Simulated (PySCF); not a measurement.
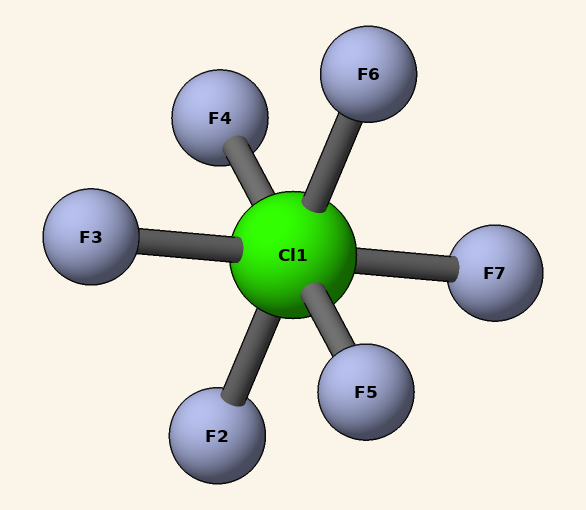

The questions are on atomic polar tensor charges. State: neutral, doublet. The geometry was computed by an optimisation with B3LYP/def2-SVP. Level of theory: UKS-based B3LYP, Cl def2-SVP, F def2-SVP; non-relativistic; density fitting (PySCF 2.14.0).

List the atomic polar tensor charges.

```csv
atom,value (e)
Cl1,3.08
F2,−0.51
F3,−0.51
F4,−0.51
F5,−0.51
F6,−0.51
F7,−0.51
```

Time and hardware: the PySCF run behind this (7 atoms in its input) needed 27 s on 4 threads (processor not recorded).
